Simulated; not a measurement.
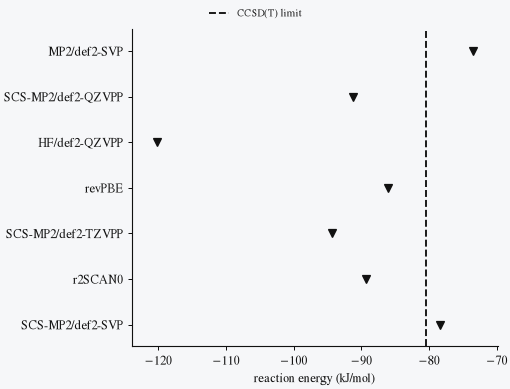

Electronic reaction energy of C₂H₈FInOSi (CO[SiH2][CH](F)[InH2]) + C₂H₆O (CCO) → C₃H₁₀O₂Si (CCO[SiH2]OC) + CH₄FIn (F[CH2][InH2]) (SMILES in brackets) at several levels (functionals in def2-TZVPP unless a basis is named), isolated molecules at PBE0-D4 triple-zeta geometries, minima by their frequencies, no zero-point or thermal terms. The line is frozen-core CCSD(T) at the basis limit (MP2 extrapolated from triple and quadruple zeta, plus CCSD(T) less MP2 in a smaller set). The distance of MP2/def2-SVP, SCS-MP2/def2-QZVPP, SCS-MP2/def2-TZVPP and SCS-MP2/def2-SVP to the limit includes basis error. Core potentials past Kr. The limit lies 7.1 kJ/mol from CCSD(T)/def2-TZVPP, so the line itself is uncertain by a part of that.

### What do zero-point energy and temperature add?

Zero-point change 0.9 kJ/mol; at 298.15 K and 1 bar the CCSD(T) limit plus thermal terms gives an enthalpy of reaction of −79.3 and a free energy of −86.5 kJ/mol (harmonic PBE0-D4 modes, ideal gas).

### Give the values.

| level | kJ/mol | less CCSD(T) limit |
| --- | --- | --- |
| MP2/def2-SVP | −73.6 | 6.8 |
| SCS-MP2/def2-QZVPP | −91.2 | −10.8 |
| HF/def2-QZVPP | −120.2 | −39.8 |
| revPBE | −86.0 | −5.6 |
| SCS-MP2/def2-TZVPP | −94.4 | −14.0 |
| r2SCAN0 | −89.2 | −8.8 |
| SCS-MP2/def2-SVP | −78.4 | 2.0 |
| CCSD(T) limit | −80.4 | 0.0 |

Known limits of this run: outer-core shells are correlated without core-valence functions, which makes the correlated values less sure; spin-orbit coupling is left out, and with In it can shift these values; one conformer of each flexible molecule.
